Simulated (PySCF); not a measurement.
```tsv
atom	x (Å)	y (Å)	z (Å)
C	-2.4476	-1.1376	0.0996
S	-0.9754	-1.6003	-0.8563
Si	0.3355	0.0701	-0.3444
C	1.5259	0.1916	-1.8298
Si	1.4390	-0.3476	1.6919
P	-0.9435	1.9449	-0.4088
H	-2.2299	-1.1892	1.1628
H	-3.2273	-1.8475	-0.1552
H	-2.7571	-0.1322	-0.1790
H	1.9799	-0.7719	-2.0384
H	2.3207	0.9030	-1.6264
H	1.0060	0.5150	-2.7281
H	1.6433	0.9116	2.4171
H	2.7499	-0.9585	1.4708
H	0.6732	-1.2301	2.5766
H	0.1458	2.7706	-0.2051
H	-1.2455	1.9201	0.9429
```

Geometry: GFN2-xTB.

All numbers below come from PBE0/pcSseg-1, SCF density, gas phase, non-relativistic in PySCF 2.14.0.

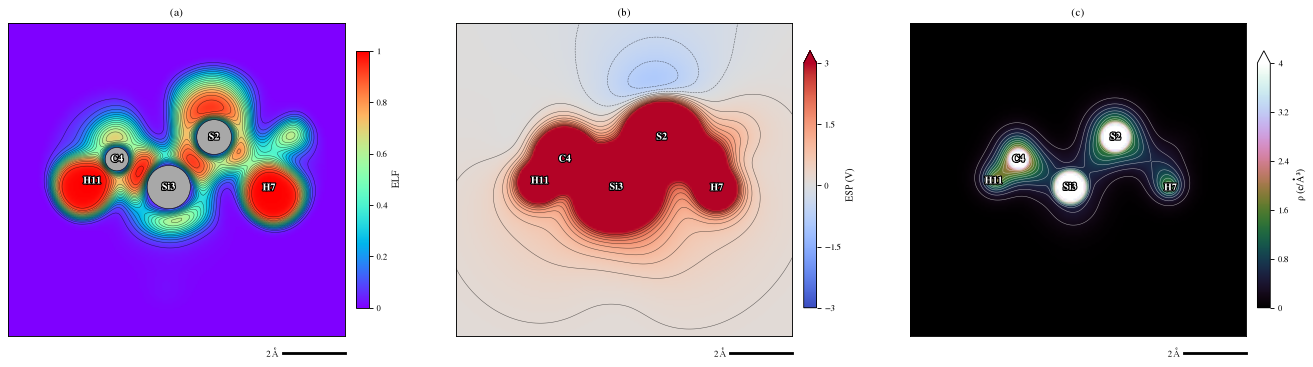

C₂H₁₁PSSi₂. (a) ELF; (b) molecular electrostatic potential; (c) electron density on the plane of atoms S2, Si3 and C4. Grey discs cover the atomic cores in the ELF map.

> Describe what can be read from this map.

The section cuts through S, Si, C and H sites.
C–Si (1.91 Å): ρ is about 0.9 e/Å³ halfway; the ELF peaks at about 0.95 between the atoms: localised, covalent bonding.
Si–S (2.18 Å): the density is about 0.79 e/Å³ at the midpoint; the ELF peaks at about 0.90 between the atoms: a shared electron pair.
C–H (1.09 Å): ρ at the midpoint is about 1.9 e/Å³; the ELF climbs to about 1 towards the hydrogen, as it does in any bond to H; an ordinary covalent bond to hydrogen.
The ELF also peaks beside S2, away from the bonds: lone-pair regions.
Outside the dense part of the molecule the potential is most negative (−0.9 V) near S2.

The PBE0/pcSseg-1 NMR shielding run behind this (17 atoms in its input) took 69 s of wall time on one thread of Arm Neoverse N1, with a peak memory of 0.84 GiB. The host was shared with other jobs.
